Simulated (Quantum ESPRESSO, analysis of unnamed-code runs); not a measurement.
# Vibrations at H_F in LiF (Fm-3m) from displaced atoms (Quantum ESPRESSO), part 2 of 2

Aim: the highest vibrational modes at H_F in LiF (Fm-3m), charge 0, from forces under small displacements. Model: a cell of 64 host atoms with 1 F taken out and 1 H put in.

Quantum ESPRESSO 7.5; Quantum ESPRESSO plane-wave DFT, LDA-PW92, JTH 2.0 LDA potentials; relaxation and finite-displacement force constants of a defect supercell.

So far: The structure; Relaxation.

## (3) Displaced atoms

Level of this step: Quantum ESPRESSO plane-wave DFT, LDA-PW92, JTH 2.0 LDA potentials; single point of a defect supercell with one atom displaced (Quantum ESPRESSO).

Forces at +u and −u give one row of force constants by a central difference; the threshold is tighter, since small differences of forces are read.

7 atoms, the light atom and those nearest to it (Li12, Li19, Li25, Li27, Li28, H31 and Li57) are moved by ±0.015 Å along x, y and z, one at a time: 42 runs. The first:

File pw.in:

```
&CONTROL
  calculation = 'scf'
  prefix = 'pwscf'
  outdir = './tmp'
  pseudo_dir = './pseudo'
  tprnfor = .true.
  disk_io = 'low'
/
&SYSTEM
  ibrav = 0
  nat = 64
  ntyp = 3
  ecutwfc = 40
  ecutrho = 240
  nbnd = 165
  occupations = 'smearing'
  smearing = 'fd'
  degauss = 0.00073499
  nosym = .true.
/
&ELECTRONS
  conv_thr = 1d-09
  electron_maxstep = 100
  mixing_beta = 0.5
  startingpot = 'file'
  startingwfc = 'file'
/
ATOMIC_SPECIES
Li     6.9400 Li.LDA_PW-JTH.UPF
F     18.9984 F.LDA_PW-JTH.UPF
H      1.0080 H.LDA_PW-JTH.UPF
CELL_PARAMETERS angstrom
   7.7804048680    0.0000000000    0.0000000000
   0.0000000000    7.7804048680    0.0000000000
   0.0000000000    0.0000000000    7.7804048680
ATOMIC_POSITIONS crystal
Li    -0.0006908321   -0.0002191983   -0.0003273879
Li    -0.0004768681    0.2501882157    0.2499838820
[... 9 atom lines left out ...]
Li     0.2512385043    0.2497416104    0.4996716821
[... 6 atom lines left out ...]
Li     0.2494332312    0.5001700766    0.2495900216
[... 7 atom lines left out ...]
Li     0.2494384382    0.4999899435    0.7503076315
Li     0.2495699336    0.7504763436    0.4998058032
[... 2 atom lines left out ...]
H      0.2495217019    0.5000677741    0.4999187546
[... 25 atom lines left out ...]
Li     0.4999054010    0.4997489257    0.5000856804
[... 6 atom lines left out ...]
F      0.7493994353    0.7495773077    0.7498885404
K_POINTS gamma
```

Started as:

```console
$ OMP_NUM_THREADS=1 mpirun -n 4 pw.x -in pw.in > pw.out
```

Log:

```text
[shortened: banners, details of potentials and solvers, and blank lines are left out]
[banner, memory and clock lines left out]
     file Li.LDA_PW-JTH.UPF: wavefunction(s)  1S 2S 0S 2P 0P renormalized
     file F.LDA_PW-JTH.UPF: wavefunction(s)  0S 2P 0P renormalized
     file H.LDA_PW-JTH.UPF: wavefunction(s)  1S 0S 0P renormalized
     gamma-point specific algorithms are used
     one sub-group per band group will be used
     bravais-lattice index     =            0
     lattice parameter (alat)  =      14.7028  a.u.
     unit-cell volume          =    3178.3608 (a.u.)^3
     number of atoms/cell      =           64
     number of atomic types    =            3
     number of electrons       =       314.00
     number of Kohn-Sham states=          165
     kinetic-energy cutoff     =      40.0000  Ry
     charge density cutoff     =     240.0000  Ry
     scf convergence threshold =      1.0E-09
     mixing beta               =       0.5000
[...]
./tmp/pwscf.save/charge-density
     Checking if some PAW data can be deallocated...
     Self-consistent Calculation
     iteration #  1     ecut=    40.00 Ry     beta= 0.50
     total energy              =   -2290.18936758 Ry
     estimated scf accuracy    <       0.00527437 Ry
     iteration #  2     ecut=    40.00 Ry     beta= 0.50
[...]
total energy              =   -2290.18913650 Ry
     estimated scf accuracy    <          1.3E-09 Ry
     iteration #  8     ecut=    40.00 Ry     beta= 0.50
[...]
k = 0.0000 0.0000 0.0000 (  6807 PWs)   bands (ev):
   -38.1901 -38.1281 -38.1266 -38.1263 -38.1253 -38.1233 -38.1122 -38.0950
[...]
the Fermi energy is     6.2548 ev
!    total energy              =   -2290.18913650 Ry
[...]
estimated scf accuracy    <          5.5E-10 Ry
[...]
convergence has been achieved in   8 iterations
     Forces acting on atoms (cartesian axes, Ry/au):
     atom    1 type  1   force =    -0.00003427    0.00012916    0.00000951
[...]
Total force =     0.003476     Total SCF correction =     0.000022
```

Force on H31 when it is itself moved (eV/Å):

| move | Fx | Fy | Fz |
| --- | --- | --- | --- |
| −x | 0.0563 | -0.0010 | -0.0001 |
| +x | -0.0623 | -0.0010 | 0.0000 |
| −y | -0.0030 | 0.0583 | 0.0000 |
| +y | -0.0030 | -0.0603 | -0.0001 |
| −z | -0.0030 | -0.0010 | 0.0592 |
| +z | -0.0030 | -0.0010 | -0.0593 |

## (4) The modes

The force constants among the moved atoms are symmetrised, corrected on the diagonal by the sum over all atoms, weighted by the masses and diagonalised.

Frequencies (cm⁻¹): 361, 361, 361, 372, 372, 373, 396, 396, 417, 418, 418, 457, 457, 458, 485, 485, 485, 531, 1038, 1038, 1038.

The highest, neighbours within 1.3 cm⁻¹ together:

| mode (cm⁻¹) | modes | mostly on | share |
| --- | --- | --- | --- |
| 1038 | 3 | H31 | 0.99 |
| 531 | 1 | 6 Li atoms | 1.00 |
| 485 | 3 | 6 Li atoms | 1.00 |
| 457 | 3 | 6 Li atoms | 0.99 |

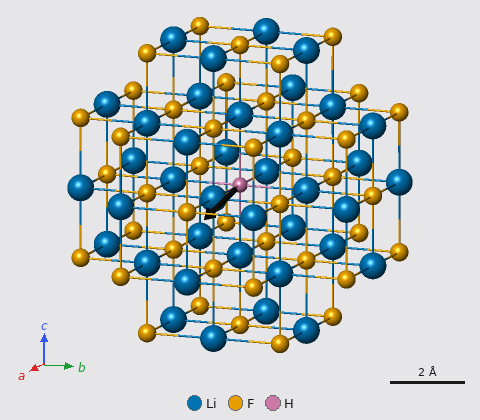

Displacements in the mode at 1038 cm⁻¹; arrows are exaggerated.

With one mass changed (modes that lie mostly on that atom and can be followed):

| atom | new mass (u) | mode (cm⁻¹) | with the new mass (cm⁻¹) | old over new |
| --- | --- | --- | --- | --- |
| H31 | 2.014 | 1038 | 740 | 1.403 |
| H31 | 2.014 | 1038 | 740 | 1.403 |
| H31 | 2.014 | 1038 | 740 | 1.403 |

## (5) Outcome

| Quantity | Value |
| --- | --- |
| atoms displaced | 7 |
| highest modes | 1038 (3 modes), 531, 485 (3 modes), 457 (3 modes) cm⁻¹ |
| highest mode lies on | H31, share 0.99 |

**Reading.** The highest mode lies at 1038 cm⁻¹, with a share of 0.99 on H31. In the relaxed cell the nearest neighbours of H31 are Li12 at 1.95 Å, Li19 at 1.95 Å and Li25 at 1.95 Å. Whether the electrons beyond those of H⁺ bind to the hydrogen or fill the cell's lowest conduction state wasn't tested here. A mass of 2.01 u on H31 moves the 1038 cm⁻¹ mode to 740 cm⁻¹, a ratio of 1.403 against 1.414 for the atom alone on a fixed wall. The host's spectrum isn't part of this session; modes inside it are discrete here only because the other atoms are held. Limits: harmonic modes at zero temperature, one cell at the zone centre, and LDA-PW92's own bond lengths, which move frequencies by a few per cent; hydrogen in a bridge or a short hydrogen bond is strongly anharmonic, and modes on the outer displaced atoms depend on the cut.

[Logs are printed without paths, hosts, clocks, repeated set-up lines and the standing remarks that a program may print on its own settings, such as how far it seeks lower states.]

[Hosts, paths, dates, database ids (printed as entryN), source tags and the programs' standing remarks are cut or masked in the printed files.]
